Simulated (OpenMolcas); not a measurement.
# C2F6 (hexafluoroethane), step by step

Aim: the energy (HF/ANO-R0), then a single-point energy (CASSCF(2,2)/ANO-R1), then the energy along one coordinate (CASPT2(2,2)/ANO-R1), then the energy along one coordinate (SC-NEVPT2(2,2)/ANO-R1), then an energy scan (MC-PDFT[tPBE](2,2)/ANO-R1) of C2F6 (hexafluoroethane). 

Program for the calculation: OpenMolcas 26.06.

**1. The system as given**

C2F6 has 8 atoms, charge 0, and is taken as a singlet. As SMILES, `FC(F)(F)C(F)(F)F`. Geometry: relaxed at PBE0-D4/def2-TZVP.

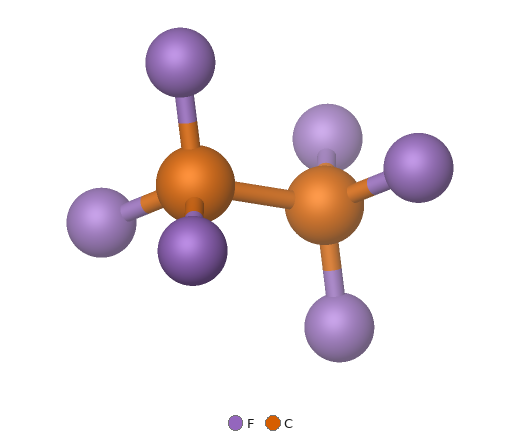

The structure, seen from a chosen angle (fluorine purple, carbon orange).

**2. A single-point energy at HF/ANO-R0 (sfX2C) (run 1)**

Input file geom.xyz:

```xyz
8

F      1.065570    -0.767260     1.152000
C      0.662650    -0.397300    -0.054910
F      1.596070     0.361280    -0.610920
F      0.478560    -1.476610    -0.801220
C     -0.662670     0.397270     0.054890
F     -0.477000     1.479670     0.796360
F     -1.068680     0.762200    -1.152500
F     -1.594500    -0.359250     0.616310
```

Input file step1.inp:

```
* C2F6 Hartree-Fock

&GATEWAY
 COORD = geom.xyz
 BASIS = ANO-R0
 GROUP = NoSym

&SEWARD

&SCF
 PRORBITALS = 0

&LOCALISATION
 OCCUPIED
 FREEZE
 PIPEK-MEZEY

&LOCALISATION
 FILEORB = $Project.LocOrb
 VIRTUAL
 PIPEK-MEZEY
```

Command:

```console
$ export MOLCAS_MEM=1860
$ pymolcas step1.inp > step1.log
```

Standard output, shortened:

```text
--- Start Module: gateway ---
[...]
--- Stop Module: gateway /rc=_RC_ALL_IS_WELL_ ---
[...]
      Basis functions           40
[...]
       Convergence after   9 Iterations
[...]
::    Total SCF energy                               -672.2606292755
[...]
      Total spin, S                                     0.0000000000
[...]
      Total electronic charge=   66.000000
      Total            charge=   -0.000000
[...]
      Dipole Moment (debye):
      Origin of the operator (angstrom)=    0.0000    0.0000    0.0000
                   X= -7.0115E-05               Y= -1.0076E-04               Z= -9.0546E-05           Total=  1.5254E-04
      Quadrupole Moment (debye*angstrom):
[...]
--- Start Module: localisation ---
[...]
--- Stop Module: localisation /rc=_RC_ALL_IS_WELL_ ---
--- Start Module: localisation ---
[...]
--- Stop Module: localisation /rc=_RC_ALL_IS_WELL_ ---
[...]
```

Wall time 3.6 s (1 thread of Intel Xeon 6975P-C (Granite Rapids), shared host); peak memory 0.39 GiB.

**3. The energy at CASSCF(2,2)/ANO-R1 (sfX2C, RICD fitting) (run 2)**

geom.xyz is that of step 2.

Input file step2.inp:

```
&GATEWAY
  COORD
  geom.xyz
  BASIS
  ANO-R0
  GROUP
  NoSym

&SEWARD

&RASSCF
  FILEORB
  $CurrDir/step1.LocOrb
  ALTER
  2
  1 20 33
  1 34 37
  SPIN
  1
  NACTEL
  2 0 0
  INACTIVE
  32
  RAS2
  2
  ORBLISTING
  Nothing
>>> COPY $Project.RunFile RUNFIL1
>>> COPY $Project.RasOrb INPORB

&GATEWAY
  COORD
  geom.xyz
  BASIS
  ANO-R1
  GROUP
  NoSym
  RICD

&SEWARD
>>> COPY $Project.RunFile RUNFIL2

&EXPBAS

&RASSCF
  FILEORB
  $Project.ExpOrb
  SPIN
  1
  NACTEL
  2 0 0
  INACTIVE
  32
  RAS2
  2
  ORBLISTING
  Nothing
  ORBAPPEAR
  Compact
```

Command:

```console
$ export MOLCAS_MEM=1860
$ pymolcas step2.inp > step2.log
```

Standard output, shortened:

```text
--- Start Module: gateway ---
[...]
      Basis functions           40
[...]
      Number of active orbitals                  2
[...]
      Spin quantum number                      0.0
[...]
      Active orbitals                            2
[...]
      Number of CSFs                             3
[...]
      Number of root(s) required                 1
[...]
      Convergence after  9 iterations
[...]
      printout of CI-coefficients larger than  0.05 for root  1
      energy=    -672.281892
      conf/sym  11     Coeff  Weight
             1  20   0.99397 0.98798
             3  02  -0.10964 0.01202
      Natural orbitals and occupation numbers for root  1
      sym 1:   1.975959   0.024041
      ************************************************************************************************************************
      *                                                    Final results                                                     *
[...]
::    RASSCF root number  1 Total energy:   -672.28189248
[...]
      Basis functions          112
[...]
      Convergence after 15 iterations
[...]
::    RASSCF root number  1 Total energy:   -673.20917521
[...]
      Total electronic charge=   66.000000
      Total            charge=   -0.000000
[...]
```

Run time: 14 s. Hardware: 1 thread of Intel Xeon 6975P-C (Granite Rapids), shared host; peak memory 0.39 GiB.

**4. An energy scan at CASPT2(2,2)/ANO-R1 (sfX2C, RICD fitting, ipea shift 0.25 Eh, pt2 variant SS) (run 3)**

Input file step3.inp:

```
>>> COPY $CurrDir/step2.RasOrb $Project.RasOrb
>>> ForEach K in (1, 2, 3, 4, 5, 6, 7, 8, 9)
&GATEWAY
COORD = $CurrDir/point$K.xyz
BASIS = ANO-R1
GROUP = NoSym
RICD
&SEWARD
&RASSCF
FILEORB = $Project.RasOrb
SPIN = 1
NACTEL = 2 0 0
INACTIVE = 32
RAS2 = 2
ORBLISTING = Nothing
ORBAPPEAR = Compact
&CASPT2
IMAGINARY = 0.2
FROZEN = 8
>>> EndDo
```

Command:

```console
$ export MOLCAS_MEM=1860
$ pymolcas step3.inp > step3.log
```

Standard output:

```text
--- Start Module: gateway ---

                                              &GATEWAY

                       available to each process: 1.9 GB of memory, 1 thread

++    Symmetry information:
      ---------------------

                    Character Table for C1

                             E
                    a        1  x, y, xy, Rz, z, xz, Ry, yz, Rx, I
--

++    Basis set information:
      ----------------------

      Basis set label: F.ANO-R...3S2P1D.

      Electronic valence basis set:
      ------------------
      Associated Effective Charge   9.000000 au
      Associated Actual Charge      9.000000 au
      Nuclear Model: Finite nucleus - Gaussian distribution
        Gaussian exponent, Xi/bohr**(-2):  5.35469E+08

      Shell  nPrim  nBasis  Cartesian Spherical Contaminant
         s      13       3        X
         p       8       2        X
         d       4       1                 X

      Basis set label: C.ANO-R...3S2P1D.

      Electronic valence basis set:
      ------------------
      Associated Effective Charge   6.000000 au
      Associated Actual Charge      6.000000 au
      Nuclear Model: Finite nucleus - Gaussian distribution
        Gaussian exponent, Xi/bohr**(-2):  6.80775E+08

      Shell  nPrim  nBasis  Cartesian Spherical Contaminant
         s      12       3        X
         p       7       2        X
         d       3       1                 X

      Basis set label: F.ANO-R...3S2P1D.

      Electronic valence basis set:
      ------------------
      Associated Effective Charge   9.000000 au
      Associated Actual Charge      9.000000 au
      Nuclear Model: Finite nucleus - Gaussian distribution
        Gaussian exponent, Xi/bohr**(-2):  5.35469E+08

      Shell  nPrim  nBasis  Cartesian Spherical Contaminant
         s      13       3        X
         p       8       2        X
         d       4       1                 X

      Basis set label: C.ANO-R...3S2P1D.

      Electronic valence basis set:
      ------------------
      Associated Effective Charge   6.000000 au
      Associated Actual Charge      6.000000 au
      Nuclear Model: Finite nucleus - Gaussian distribution
        Gaussian exponent, Xi/bohr**(-2):  6.80775E+08

      Shell  nPrim  nBasis  Cartesian Spherical Contaminant
         s      12       3        X
         p       7       2        X
         d       3       1                 X

      Basis set label: F.ANO-R...3S2P1D.

      Electronic valence basis set:
      ------------------
      Associated Effective Charge   9.000000 au
      Associated Actual Charge      9.000000 au
      Nuclear Model: Finite nucleus - Gaussian distribution
        Gaussian exponent, Xi/bohr**(-2):  5.35469E+08

      Shell  nPrim  nBasis  Cartesian Spherical Contaminant
         s      13       3        X
         p       8       2        X
         d       4       1                 X
--

++    Molecular structure info:
      -------------------------

                    ************************************************
                    **** Cartesian Coordinates / bohr, angstrom ****
                    ************************************************

     Center  Label                x              y              z                     x              y              z
        1      F1               1.937738      -1.380224       1.949623              1.025407      -0.730383       1.031696
        2      C2               1.252227      -0.750788      -0.103765              0.662650      -0.397300      -0.054910
        3      F3               3.016135       0.682720      -1.154471              1.596070       0.361280      -0.610920
[... 4 lines of this table left out ...]
        8      F8              -3.013168      -0.678884       1.164657             -1.594500      -0.359250       0.616310

                    ***************************************
                    *    InterNuclear Distances / bohr    *
                    ***************************************

               1 F1            2 C2            3 F3            4 F4            5 C5            6 F6
    1 F1       0.000000
    2 C2       2.254444        0.000000
    3 F3       3.879959        2.504057        0.000000
    4 F4       3.879915        2.503996        4.080619        0.000000
    5 C5       4.257279        2.927472        4.450497        4.450599        0.000000
    6 F6       5.069591        4.450487        5.185173        6.601868        2.504041        0.000000
    7 F7       6.375891        4.450555        5.194148        5.185437        2.504018        4.080629
    8 F8       5.061573        4.450580        6.601880        5.194328        2.504028        4.080606

               7 F7            8 F8
    7 F7       0.000000
    8 F8       4.080595        0.000000

                    *******************************************
                    *    InterNuclear Distances / angstrom    *
                    *******************************************

               1 F1            2 C2            3 F3            4 F4            5 C5            6 F6
    1 F1       0.000000
    2 C2       1.193000        0.000000
    3 F3       2.053186        1.325090        0.000000
    4 F4       2.053163        1.325058        2.159371        0.000000
    5 C5       2.252855        1.549152        2.355102        2.355155        0.000000
    6 F6       2.682712        2.355096        2.743875        3.493558        1.325081        0.000000
    7 F7       3.373976        2.355132        2.748625        2.744015        1.325069        2.159376
    8 F8       2.678469        2.355145        3.493565        2.748720        1.325074        2.159364

[... 168 lines left out ...]
      Convergence after 11 iterations
[... 12 lines left out ...]
      conf/sym  11     Coeff  Weight
[... 14 lines left out ...]
      RASSCF energy for state  1                   -673.19066332
[... 42 lines left out ...]
      Dipole Moment (debye):
[... 112 lines left out ...]
      Imaginary shift                            0.20
[... 51 lines left out ...]
      Total energy:            -674.5743991021
[... 323 lines left out ...]
                                         RASSCF iterations: Energy and convergence statistics
[... 21 lines left out ...]
      energy=    -673.209176
[... 11 lines left out ...]
++    Final optimization conditions:
[... 17 lines left out ...]
      Von Neumann Entropy (Root   1) =  0.08107
[... 99 lines left out ...]
 ###    WARNING: User changed nr of frozen orbitals.                         ###
[... 89 lines left out ...]
      Reference energy:        -673.2091757088
[... 258 lines left out ...]
      Nuclear repulsion energy =  458.44098771
[... 89 lines left out ...]
      printout of CI-coefficients larger than  0.05 for root  1
[... 9 lines left out ...]
      *                                                    Final results                                                     *
[... 19 lines left out ...]
::    RASSCF root number  1 Total energy:   -673.19740228
[... 87 lines left out ...]
      Spin density orbitals for root   1 are written to the SPDORB.1 file
[... 98 lines left out ...]
  FINAL CASPT2 RESULT:
[... 25 lines left out ...]
::    CASPT2 Root  1     Total energy:   -674.57801199
[... 319 lines left out ...]
      Note: transformation to natural orbitals
[... 8 lines left out ...]
      Natural orbitals and occupation numbers for root  1
[... 20 lines left out ...]
      Final state energy(ies):
[... 89 lines left out ...]
      Natural orbitals for root   1 are written to the RASORB.1 file
[... 72 lines left out ...]
 Compute H0 matrices for state    1
[... 34 lines left out ...]
      Reference weight:           0.76830
[... 329 lines left out ...]
      Convergence after 17 iterations
[... 12 lines left out ...]
      conf/sym  11     Coeff  Weight
[... 14 lines left out ...]
      RASSCF energy for state  1                   -673.11067427
[... 42 lines left out ...]
      Dipole Moment (debye):
[... 112 lines left out ...]
      Imaginary shift                            0.20
[... 49 lines left out ...]
      Total energy:            -674.4767756722
[... 325 lines left out ...]
                                         RASSCF iterations: Energy and convergence statistics
[... 21 lines left out ...]
      energy=    -673.069241
[... 11 lines left out ...]
++    Final optimization conditions:
[... 17 lines left out ...]
      Von Neumann Entropy (Root   1) =  0.69169
[... 99 lines left out ...]
 ###    WARNING: User changed nr of frozen orbitals.                         ###
[... 87 lines left out ...]
      Reference energy:        -673.0692414742
[... 260 lines left out ...]
      Nuclear repulsion energy =  424.66987548
[... 89 lines left out ...]
      printout of CI-coefficients larger than  0.05 for root  1
[... 9 lines left out ...]
      *                                                    Final results                                                     *
[... 19 lines left out ...]
::    RASSCF root number  1 Total energy:   -673.04893557
[... 88 lines left out ...]
      Spin density orbitals for root   1 are written to the SPDORB.1 file
[... 96 lines left out ...]
  FINAL CASPT2 RESULT:
[... 28 lines left out ...]
::    CASPT2 Root  1     Total energy:   -674.39213330
[... 319 lines left out ...]
      Note: transformation to natural orbitals
[... 8 lines left out ...]
      Natural orbitals and occupation numbers for root  1
[... 20 lines left out ...]
      Final state energy(ies):
[... 90 lines left out ...]
      Natural orbitals for root   1 are written to the RASORB.1 file
[... 72 lines left out ...]
 Compute H0 matrices for state    1
[... 32 lines left out ...]
      Reference weight:           0.77266
[... 336 lines left out ...]
      Convergence after 32 iterations
[... 12 lines left out ...]
      conf/sym  11     Coeff  Weight
[... 14 lines left out ...]
      RASSCF energy for state  1                   -673.04214566
[... 42 lines left out ...]
      Dipole Moment (debye):
[... 40 lines left out ...]
      NBO located      1.001 non-bonded electrons on atom F1
      NBO located      0.993 non-bonded electrons on atom C2
      NBO located      1.000 non-bonded electrons on atom F3
      NBO located      1.000 non-bonded electrons on atom F4
      NBO located      0.998 non-bonded electrons on atom F4
      NBO located      0.990 non-bonded electrons on atom C5
      NBO located      1.000 non-bonded electrons on atom F6
      NBO located      0.998 non-bonded electrons on atom F6
      NBO located      1.000 non-bonded electrons on atom F7
      NBO located      1.017 non-bonded electrons on atom F7
      NBO located      1.000 non-bonded electrons on atom F8
      The remaining   21.530 electrons are to be considered as diffuse
--

--

      Average orbitals are written to the RASORB file
      Natural orbitals for root   1 are written to the RASORB.1 file
      Spin density orbitals for root   1 are written to the SPDORB.1 file

--- Stop Module: rasscf /rc=_RC_ALL_IS_WELL_ ---
--- Module rasscf spent 9 seconds ---

--- Start Module: caspt2 ---

                                              &CASPT2

                       available to each process: 1.9 GB of memory, 1 thread

 ###############################################################################
 ###    WARNING: User changed nr of frozen orbitals.                         ###
 ###############################################################################

++    Wave function specifications:
      -----------------------------

      Number of closed shell electrons          48
      Number of electrons in active shells       2
      Max number of holes in RAS1 space          0
      Max number of electrons in RAS3 space      0
      Number of inactive orbitals               24
      Number of active orbitals                  2
      Number of secondary orbitals              78
      Spin quantum number                      0.0
      State symmetry                             1
      Number of CSFs                             3
      Number of CASSCF root(s) available         1
      CASPT2 state passed to geometry opt.       1
      A file JOBMIX will be created
      This is a CASSCF or RASSCF reference function
--

++    Orbital specifications:
      -----------------------

      Symmetry species                           1
                                                 a
      Frozen orbitals                            8
      Inactive orbitals                         24
      Active orbitals                            2
      Secondary orbitals                        78
      Deleted orbitals                           0
      Number of basis functions                112
--

++    CASPT2 specifications:
      ----------------------

      Type of calculation                        SS-CASPT2
      Fock operator                              state-specific
      IPEA shift                                 0.25
      Real shift                                 0.00
      Imaginary shift                            0.20
      The input orbitals will be transformed to quasi-canonical
--

--------------------------------------------------------------------------------
 Estimated memory requirements:
  POLY3 :                   250070
  RHS:                     2141864
  SIGMA :                  2098600
  PRPCTL:                        0
 Available workspace:    232480698

++ CASPT2 computation for group   1

********************************************************************************
 Multi-State initialization phase begins for group   1
--------------------------------------------------------------------------------
********************************************************************************
 Compute H0 matrices for state    1
--------------------------------------------------------------------------------
--------------------------------------------------------------------------------
 H0 matrices have been computed.

********************************************************************************
  CASPT2 EQUATION SOLUTION
--------------------------------------------------------------------------------

  Total nr of CASPT2 parameters:
   Before reduction:     2164230
   After  reduction:     2146089

 Variance of |WF0>:       7.0977175776

 The contributions to the second order correlation energy in atomic units.
-----------------------------------------------------------------------------------------------------------------------------
  IT.      VJTU        VJTI        ATVX        AIVX        VJAI        BVAT        BJAT        BJAI        TOTAL       RNORM
-----------------------------------------------------------------------------------------------------------------------------
   1    -0.000000   -0.000000    0.000000   -0.012996   -0.038014   -0.000005   -0.072358   -1.209515   -1.332888    0.001686
   2    -0.000000   -0.000000    0.000000   -0.013051   -0.038032   -0.000005   -0.072412   -1.209536   -1.333037    0.000187
   3    -0.000000   -0.000000    0.000000   -0.013054   -0.038032   -0.000005   -0.072413   -1.209534   -1.333038    0.000021
   4    -0.000000   -0.000000    0.000000   -0.013053   -0.038031   -0.000005   -0.072412   -1.209534   -1.333036    0.000001
-----------------------------------------------------------------------------------------------------------------------------

  FINAL CASPT2 RESULT:

      Reference energy:        -673.0421456586
      E2 (Non-variational):      -1.3330355499
      Shift correction:          -0.0030572759
      E2 (Variational):          -1.3360928258
      Total energy:            -674.3782384844
      Residual norm:              0.0000001867
      Reference weight:           0.77319

      Contributions to the CASPT2 correlation energy
      Active & Virtual Only:         -0.0000050913
      One Inactive Excited:          -0.0854650619
      Two Inactive Excited:          -1.2475653967

++ Denominators, etc.
--------------------------------------------------------------------------------------------------------------
 Report on small energy denominators, large coefficients, and large energy contributions.
CASE  SYMM ACTIVE-MIX  NON-ACTIVE INDICES          DENOMINATOR     RHS VALUE       COEFFICIENT     CONTRIBUTION
AIVX     1  Mu1.0003  In1.014 Se1.083               4.80154108     -0.19222239      0.03981951     -0.00765420
VJAIP    1  Mu1.0001  Se1.085 In1.026 In1.014       5.11037881     -0.13587188      0.02644128     -0.00359263
VJAIP    1  Mu1.0001  Se1.084 In1.027 In1.014       5.10888405     -0.13964105      0.02718269     -0.00379582
[... 8 lines of this table left out ...]
BJAIM    1  Se1.086 In1.026 Se1.086 In1.027         7.54553589      0.26147148     -0.03462817     -0.00905428
--

   (Skipping property calculation,
    use PROP keyword to activate)
--

  Total CASPT2 energies:
::    CASPT2 Root  1     Total energy:   -674.37823848

  A NEW JOBIPH FILE NAMED 'JOBMIX' IS PREPARED.
********************************************************************************
--- Stop Module: caspt2 /rc=_RC_ALL_IS_WELL_ ---
--- Module caspt2 spent 2 seconds ---

>>> END FOREACH

.##################.
.# Happy landing! #.
.##################.

    Timing: Wall=109.74 User=98.99 System=10.05
```

Wall time 1.8 min (1 thread of Intel Xeon 6975P-C (Granite Rapids), shared host); peak memory 0.11 GiB.

The scan, from its lowest point:

```
C2–F1 (Å)  energy (kJ/mol)
    1.193             46.2
    1.325              0.0
    1.458             36.7
    1.656            146.8
    1.921            302.5
    2.253            444.2
    2.650            524.7
    3.180            554.2
    3.975            561.2
```

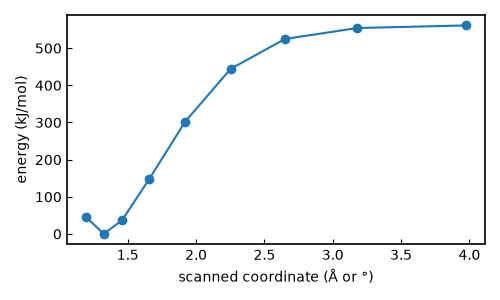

Energy along the scan.

(Part 1 of 3 ends here.)
